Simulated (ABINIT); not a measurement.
**A GW chain in ABINIT: WS2 (Tungstenite)**

Aim: the G0W0 gap of WS2 (Tungstenite) on PBE with spin-orbit coupling, step by step.

Program: ABINIT 10.8.3. Level of theory: PBE and many-body steps on it, plane waves. Results are calculated unless marked as measured.

## Step 1: The starting structure

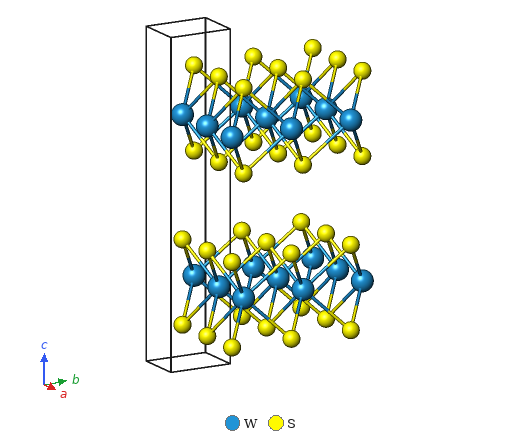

The starting structure, seen slightly off an axis (tungsten blue, sulfur yellow). 3×3×1 cells are drawn.

Coordinates:

```cif
data_structure
_symmetry_space_group_name_H-M 'P 1'
_symmetry_Int_Tables_number 1
_cell_length_a 3.1532
_cell_length_b 3.1532
_cell_length_c 12.3230
_cell_angle_alpha 90.000
_cell_angle_beta 90.000
_cell_angle_gamma 120.000
_cell_volume 106.11
loop_
_atom_site_label
_atom_site_type_symbol
_atom_site_fract_x
_atom_site_fract_y
_atom_site_fract_z
_atom_site_occupancy
W1 W 0.33333 0.66667 0.25000 1
W2 W 0.66667 0.33333 0.75000 1
S3 S 0.33333 0.66667 0.62250 1
S4 S 0.66667 0.33333 0.12250 1
S5 S 0.33333 0.66667 0.87750 1
S6 S 0.66667 0.33333 0.37750 1
```

The cell and positions come from the Crystallography Open Database and are kept as given unless a step says otherwise.

## Step 2: Ground state

This step: ABINIT 10.8.3; DFT, PBE with spin-orbit coupling, plane waves, norm-conserving pseudopotentials.

The ground-state density comes first.

File run.abi:

```
acell 3*1.0 Angstrom
rprim 
  3.153199999992 0.000000000002 0.000000000000
  -1.576599999998 2.730751303206 0.000000000000
  0.000000000000 0.000000000000 12.323000000000
ntypat 2
znucl 74 16
natom 6
typat 1 1 2 2 2 2
xred 
  0.333333333333 0.666666666667 0.250000000000
  0.666666666667 0.333333333333 0.750000000000
  0.333333333333 0.666666666667 0.622500000000
  0.666666666667 0.333333333333 0.122500000000
  0.333333333333 0.666666666667 0.877500000000
  0.666666666667 0.333333333333 0.377500000000
pp_dirpath "pseudos"
pseudos "W.upf, S.upf"
ecut 31
nspinor 2
ngkpt 6 6 2
nshiftk 1
shiftk 0 0 0
kptopt 1
chksymbreak 0
nband 66
occopt 1
tolvrs 1e-10
nstep 60
prtwf 0
optforces 0
optstress 0
indata_prefix "in"
outdata_prefix "out"
tmpdata_prefix "tmp"
```

Started as:

```sh
> OMP_NUM_THREADS=1 mpirun -n 8 abinit run.abi > log
```

Numbers of over 12 decimals in the logs are rounded to 6 here.

Output:

```text
.Version 10.8.3 of ABINIT. v10.8.2 released Aug 2026.

 Symmetries : space group P6_3/m m c (#194); Bravais hP (primitive hexag.)
================================================================================
 Values of the parameters that define the memory need of the present run
     intxc =       0    ionmov =       0      iscf =       7    lmnmax =      25
     lnmax =      25     mgfft =     120  mpssoang =       7    mqgrid =    5837
     natom =       6  nloc_mem =       1    nspden =       1   nspinor =       2
    nsppol =       1      nsym =      24    n1xccc =    2501    ntypat =       2
    occopt =       1   xclevel =       2
-    mband =          66        mffmem =           1         mkmem =           2
       mpw =        5986          nfft =      108000          nkpt =          14
================================================================================
  Rough estimation (10% accuracy) of disk space for files :
================================================================================

--------------------------------------------------------------------------------
------------- Echo of variables that govern the present computation ------------
--------------------------------------------------------------------------------
 -outvars: echo values of preprocessed input variables --------
            acell      1.8897261259E+00  1.8897261259E+00  1.8897261259E+00 Bohr

      chksymbreak           0
             ecut      3.10000000E+01 Hartree
-          fftalg         312

              ixc     -101130
              kpt      0.00000000E+00  0.00000000E+00  0.00000000E+00
                       1.66666667E-01  0.00000000E+00  0.00000000E+00
                       3.33333333E-01  0.00000000E+00  0.00000000E+00
                       5.00000000E-01  0.00000000E+00  0.00000000E+00
                       1.66666667E-01  1.66666667E-01  0.00000000E+00
                       3.33333333E-01  1.66666667E-01  0.00000000E+00
                       3.33333333E-01  3.33333333E-01  0.00000000E+00
                       0.00000000E+00  0.00000000E+00  5.00000000E-01
                       1.66666667E-01  0.00000000E+00  5.00000000E-01
                       3.33333333E-01  0.00000000E+00  5.00000000E-01
                       5.00000000E-01  0.00000000E+00  5.00000000E-01
[...]
kptrlatt        6    0    0      0    6    0      0    0    2
          kptrlen      3.57521065E+01
P           mkmem           2
            natom           6
            nband          66
            ngfft          30      30     120
             nkpt          14
          nspinor           2
            nstep          60
             nsym          24
           ntypat           2
              occ      1.000000  1.000000  1.000000  1.000000  1.000000  1.000000
                       1.000000  1.000000  1.000000  1.000000  1.000000  1.000000
                       1.000000  1.000000  1.000000  1.000000  1.000000  1.000000
                       1.000000  1.000000  1.000000  1.000000  1.000000  1.000000
                       1.000000  1.000000  1.000000  1.000000  1.000000  1.000000
                       1.000000  1.000000  1.000000  1.000000  1.000000  1.000000
                       1.000000  1.000000  1.000000  1.000000  1.000000  1.000000
                       1.000000  1.000000  1.000000  1.000000  1.000000  1.000000
                       1.000000  1.000000  1.000000  1.000000  0.000000  0.000000
                       0.000000  0.000000  0.000000  0.000000  0.000000  0.000000
                       0.000000  0.000000  0.000000  0.000000  0.000000  0.000000
        optforces           0
        optstress           0
            prtwf           0
            rprim      3.1532000000E+00  2.0000000000E-12  0.0000000000E+00
[...]
spgroup         194

           tolvrs      1.00000000E-10

             xred      3.3333333333E-01  6.6666666667E-01  2.5000000000E-01
[...]
znucl       74.00000   16.00000

================================================================================

 chkinp: Checking input parameters for consistency.

================================================================================
== DATASET  1 ==================================================================
-   mpi_nproc: 8, omp_nthreads: 1 (-1 if OMP is not activated)

--- !DatasetInfo
iteration_state: {dtset: 1, }
dimensions: {natom: 6, nkpt: 14, mband: 66, nsppol: 1, nspinor: 2, nspden: 1, mpw: 5986, }
cutoff_energies: {ecut:  31.0, pawecutdg:  -1.0, }
electrons: {nelect:   5.20000000E+01, charge:   0.00000000E+00, occopt:   1.00000000E+00, tsmear:   1.00000000E-02, }

 Real(R)+Recip(G) space primitive vectors, cartesian coordinates (Bohr,Bohr^-1):
 R(1)=  5.9586844  0.0000000  0.0000000  G(1)=  0.1678223  0.0968922  0.0000000
 R(2)= -2.9793422  5.1603721  0.0000000  G(2)=  0.0000000  0.1937845  0.0000000
 R(3)=  0.0000000  0.0000000 23.2870950  G(3)=  0.0000000  0.0000000  0.0429422
 Unit cell volume ucvol=  7.1605555E+02 bohr^3
 Angles (23,13,12)=  9.00000000E+01  9.00000000E+01  1.20000000E+02 degrees

 getcut: wavevector=  0.0000  0.0000  0.0000  ngfft=  30  30 120
         ecut(hartree)=     31.000   => boxcut(ratio)=   2.01023

--- Pseudopotential description ------------------------------------------------
[...]
12 -101130 2 -1 1146                          pspcod,pspxc,lmax,lloc,mmax
     nproj     2     3     2     0
     spin-orbit psp
        nprojso     3     3     0
  pspatm : epsatm=    9.02154350
         --- l  ekb(1:nproj) -->
[...]
1    3.228904    0.888476    0.000329
[...]
spin-orbit 1    0.096764   -0.027776    0.009511
  spin-orbit 2    0.001615    0.000361   -0.000189
 pspatm: atomic psp has been read  and splines computed

   3.09169235E+03                                ecore*ucvol(ha*bohr**3)
--------------------------------------------------------------------------------

_setup2: Arith. and geom. avg. npw (full set) are    5903.792    5903.746

================================================================================

--- !BeginCycle
iteration_state: {dtset: 1, }
solver: {iscf: 7, nstep: 60, nline: 4, wfoptalg: 0, }
tolerances: {tolvrs: 1.00E-10, }

     iter   Etot(hartree)      deltaE(h)  residm     vres2
 ETOT  1  -196.14597342996    -1.961E+02 8.129E-02 1.562E+02
 ETOT  2  -196.19103540771    -4.506E-02 2.704E-02 1.075E+03
 ETOT  3  -196.31855482696    -1.275E-01 7.705E-03 5.876E+00
 ETOT  4  -196.31918340038    -6.286E-04 9.863E-03 2.590E+00
 ETOT  5  -196.31934402284    -1.606E-04 2.817E-03 2.165E-02
 ETOT  6  -196.31934721701    -3.194E-06 2.848E-03 6.633E-03
 ETOT  7  -196.31934765825    -4.412E-07 2.629E-03 4.609E-05
 ETOT  8  -196.31934766358    -5.335E-09 9.900E-04 1.033E-06
 ETOT  9  -196.31934766376    -1.775E-10 2.286E-03 1.360E-07
 ETOT 10  -196.31934766378    -1.509E-11 6.864E-04 3.783E-09
 ETOT 11  -196.31934766377     4.633E-12 1.611E-03 2.408E-10
 ETOT 12  -196.31934766377    -3.183E-12 7.180E-04 3.226E-13

 At SCF step   12       vres2   =  3.23E-13 < tolvrs=  1.00E-10 =>converged.

--- !ResultsGS
iteration_state: {dtset: 1, }
comment   : Summary of ground state results
lattice_vectors:
- [  5.9586844,   0.0000000,   0.0000000, ]
- [ -2.9793422,   5.1603721,   0.0000000, ]
- [  0.0000000,   0.0000000,  23.2870950, ]
lattice_lengths: [   5.95868,    5.95868,   23.28710, ]
lattice_angles: [ 90.000,  90.000, 120.000, ] # degrees, (23, 13, 12)
lattice_volume:   7.1605555E+02
convergence: {deltae: -3.183E-12, res2:  3.226E-13, residm:  7.180E-04, diffor:  0.000E+00, }
etotal    :  -1.96319348E+02
entropy   :   0.00000000E+00
fermie    :   3.50353833E-01
cartesian_stress_tensor: null
pressure_GPa: null
xred      :
- [  3.3333E-01,   6.6667E-01,   2.5000E-01,  W]
- [  6.6667E-01,   3.3333E-01,   7.5000E-01,  W]
- [  3.3333E-01,   6.6667E-01,   6.2250E-01,  S]
- [  6.6667E-01,   3.3333E-01,   1.2250E-01,  S]
- [  3.3333E-01,   6.6667E-01,   8.7750E-01,  S]
- [  6.6667E-01,   3.3333E-01,   3.7750E-01,  S]
cartesian_forces: null
force_length_stats: {min: null, max: null, mean: null, }

 Integrated electronic density in atomic spheres:
 ------------------------------------------------
 Atom  Sphere_radius  Integrated_density
[...]
================================================================================

 ----iterations are completed or convergence reached----

 Mean square residual over all n,k,spin=   40.171E-07; max=  71.804E-05
 reduced coordinates (array xred) for    6 atoms
[...]
0.666666666667      0.333333333333      0.750000000000
       0.333333333333      0.666666666667      0.622500000000
       0.666666666667      0.333333333333      0.122500000000
       0.333333333333      0.666666666667      0.877500000000
       0.666666666667      0.333333333333      0.377500000000
 rms dE/dt=  0.0000E+00; max dE/dt=  0.0000E+00; dE/dt below (all hartree)
    1       0.000000000000      0.000000000000      0.000000000000
    2       0.000000000000      0.000000000000      0.000000000000
    3       0.000000000000      0.000000000000      0.000000000000
    4       0.000000000000      0.000000000000      0.000000000000
    5       0.000000000000      0.000000000000      0.000000000000
    6       0.000000000000      0.000000000000      0.000000000000

 cartesian coordinates (angstrom) at end:
    1     -1.33e-12     1.820501     3.080750
    2      1.576600     0.910250     9.242250
    3     -1.33e-12     1.820501     7.671068
    4      1.576600     0.910250     1.509567
    5     -1.33e-12     1.820501    10.813432
    6      1.576600     0.910250     4.651933
 length scales=  1.889726125908  1.889726125908  1.889726125908 bohr
              =  1.000000000000  1.000000000000  1.000000000000 angstroms
 prteigrs : about to open file out_EIG
 Fermi (or HOMO) energy (hartree) =   0.35035   Average Vxc (hartree)=  -0.41089
 Eigenvalues (hartree) for nkpt=  14  k points:
 kpt#   1, nband= 66, wtk=  0.01389, kpt=  0.0000  0.0000  0.0000 (reduced coord)
  -2.38429   -2.38429   -2.38429   -2.38429   -1.33256   -1.33256   -1.33256   -1.33256
  -0.97596   -0.97596   -0.97595   -0.97595   -0.96952   -0.96952   -0.96952   -0.96952
  -0.22512   -0.22512   -0.21660   -0.21660   -0.16837   -0.16837   -0.15225   -0.15225
   0.06865    0.06865    0.10732    0.10732    0.20749    0.20749    0.21651    0.21651
   0.21697    0.21697    0.22692    0.22692    0.22707    0.22707    0.26274    0.26274
   0.26541    0.26541    0.27117    0.27117    0.27322    0.27322    0.29358    0.29358
   0.30626    0.30626    0.35035    0.35035    0.43073    0.43074    0.43163    0.43166
   0.43234    0.43239    0.43480    0.43518    0.43963    0.43999    0.44252    0.44429
   0.44567    0.44644
 prteigrs : prtvol=0 or 1, do not print more k-points.

--- !EnergyTerms
iteration_state     : {dtset: 1, }
comment             : Components of total free energy in Hartree
kinetic             :  5.64769567631610E+01
hartree             :  5.12362381152060E+01
xc                  : -4.60517972261634E+01
Ewald energy        : -1.20345391836037E+02
psp_core            :  4.31767106438601E+00
local_psp           : -1.73038815877863E+02
non_local_psp       :  3.10857913335372E+01
total_energy        : -1.96319347663774E+02
total_energy_eV     : -5.34212159683798E+03
band_energy         : -1.81397538262670E+01

== END DATASET(S) ==============================================================
================================================================================

 -outvars: echo values of variables after computation  --------
           etotal     -1.9631934766E+02
            nband          66
             nkpt          14
          spgroup         194
 [... the other variables as echoed above ...]

 Calculation completed.
```

Elapsed: 2.6 min, on 8 MPI ranks of Arm Neoverse V1, shared host; peak memory 0.91 GiB.

This step gave:

```yaml
total_energy: -5342.1216 eV
gap: 0.9353 eV
k_of_the_valence_top: 0, 0, 0
k_of_the_conduction_bottom: 0.1667, 0.1667, 0
least_direct_gap: 1.649 eV
```

The gap is indirect, with the least direct gap 0.71 eV higher.

(Part 1 of 3 ends here.)

[Paths, hosts, dates, memory and timing lines, banners, echoed tables and standing remarks are left out of the program output.]

[Logs are printed without paths, hosts, clocks, repeated set-up lines and the standing remarks that a program may print on its own settings, such as how far it seeks lower states.]

[Runs of the session that timed out or met a known fault of the program may be left out.]

[Hosts, paths, dates, database ids (printed as entryN), source tags and the programs' standing remarks are cut or masked in the printed files.]

[G0W0 gaps are taken among the corrected bands and points alone; a level outside them can change the order at an edge.]

[Where the unnamed code stands beside ABINIT at settings called matched, ABINIT's density can come from a denser mesh and the files from another edition; pairs whose starting gaps differed by over 0.03 eV were left out, so agreement reads better than it is.]
